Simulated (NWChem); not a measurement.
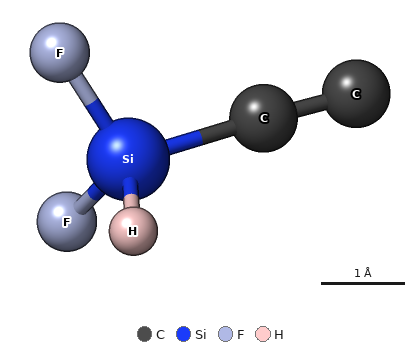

The structure as given in the input (ball-and-stick view, seen at a tilt).

## Energy and gradient calculation of C2HF2Si

The run: energy and gradient calculation of C2HF2Si, multiplicity 2, SMILES [C]#C[SiH](F)F. Method and program: B3LYP/6-31G*, UKS (NWChem 7.3.0).

The geometry comes from this level: PBE0-D4/def2-TZVP.

**Input**
```python
from ase.io import read
from ase.calculators.nwchem import NWChem

mol = read('c2hf2si.xyz')

calc = NWChem(
    label='c2hf2si',
    theory='dft',
    memory='2200 mb',
    basis='6-31G*',
    dft={'xc': 'b3lyp', 'mult': '2', 'grid': 'xfine', 'convergence': 'energy 1e-08', 'iterations': '100', 'mulliken': None, 'print': 'low'},
)
mol.calc = calc

forces = mol.get_forces()
print("Total energy (eV):", round(mol.get_potential_energy(), 6))
print("forces (eV/A):")
for s, f in zip(mol.symbols, forces):
    print(f"{s:2s} {f[0]:10.5f} {f[1]:10.5f} {f[2]:10.5f}")
```

**File c2hf2si.xyz**
```
6
C2HF2Si
C      0.858400    -2.085100     1.052200
C      0.445300    -1.082600     0.512900
Si    -0.183000     0.459200    -0.201300
F     -1.479900     0.138200    -1.044000
F      0.904100     1.043400    -1.187100
H     -0.502800     1.463000     0.821300
```

**File c2hf2si.nwi**
```
title "c2hf2si"

permanent_dir c2hf2si

scratch_dir c2hf2si

start c2hf2si

geometry units angstrom nocenter noautosym noautoz
  C  8.5840000000000005e-01 -2.0851000000000002e+00 1.0522000000000000e+00
  C  4.4529999999999997e-01 -1.0826000000000000e+00 5.1290000000000002e-01
  Si -1.8300000000000000e-01 4.5920000000000000e-01 -2.0130000000000001e-01
  F  -1.4799000000000000e+00 1.3819999999999999e-01 -1.0440000000000000e+00
  F  9.0410000000000001e-01 1.0434000000000001e+00 -1.1871000000000000e+00
  H  -5.0280000000000002e-01 1.4630000000000001e+00 8.2130000000000003e-01
end

memory 2200 mb

basis noprint
   * library 6-31G*
end

dft
  xc b3lyp
  mult 2
  grid xfine
  convergence energy 1e-08
  iterations 100
  mulliken
  print low
end

task dft gradient
```

Run as:
```bash
export ASE_NWCHEM_COMMAND="nwchem PREFIX.nwi > PREFIX.nwo"
python run.py
```

**Output**
```
Total energy (eV): -15399.779693
forces (eV/A):
C     0.33512   -0.81427    0.43123
C    -0.29295    0.71544   -0.35420
Si    0.04294   -0.01944    0.64010
F    -0.59691   -0.16388   -0.36638
F     0.51545    0.25891   -0.43498
H    -0.00370    0.02324    0.08423
```

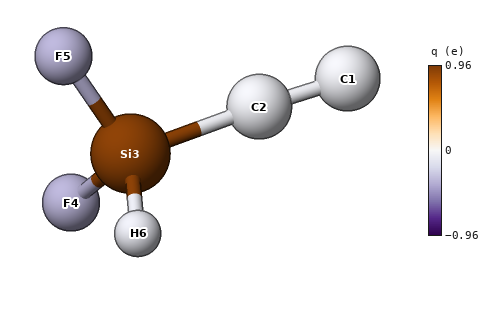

Mulliken charges, as the colour of each atom (ball-and-stick view, seen at a tilt; atoms are numbered from 1 in the order of the input; Mulliken charges depend strongly on the basis). By element: C −0.06, Si +0.91, F −0.35 and H −0.09 e.

**Results in brief**

- outcome: converged
- total energy: −565.931470 hartree
- largest force: 0.980 eV/Å
- ⟨S²⟩: 0.775
- hardware: 1 thread of Intel Xeon (Sapphire Rapids), 32 GiB of memory available, shared host
- wall time: 58 s
- peak memory: 0.14 GiB
